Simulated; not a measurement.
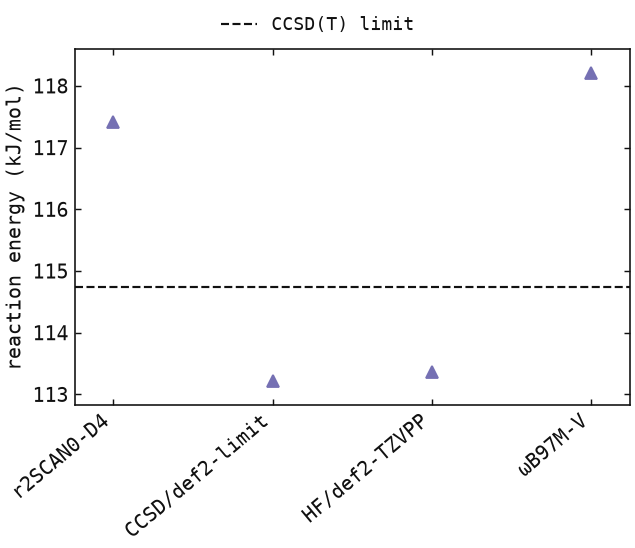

Electronic reaction energy of SiH₃SeF (F[SiH2][SeH]) + H₂ ([H][H]) → SiH₄Se ([SiH3][SeH]) + HF (F) (SMILES in brackets) at several levels (functionals in def2-TZVPP unless a basis is named), isolated molecules at PBE0-D4 triple-zeta geometries, minima by their frequencies, no zero-point or thermal terms. The line is frozen-core CCSD(T) at the basis limit (MP2 extrapolated from triple and quadruple zeta, plus CCSD(T) less MP2 in a smaller set).

### What do zero-point energy and temperature add?

Zero-point change 9.8 kJ/mol; at 298.15 K and 1 bar the CCSD(T) limit plus thermal terms gives an enthalpy of reaction of 123.3 and a free energy of 116.1 kJ/mol (harmonic PBE0-D4 modes, ideal gas).

### Give the values.

```tsv
level	kJ/mol	less CCSD(T) limit
r2SCAN0-D4	117.4	2.7
CCSD/def2-limit	113.2	−1.5
HF/def2-TZVPP	113.4	−1.4
ωB97M-V	118.2	3.5
CCSD(T) limit	114.7	0.0
```

Note: no scalar relativity up to krypton; outer-core shells are correlated without core-valence functions, which makes the correlated values less sure.
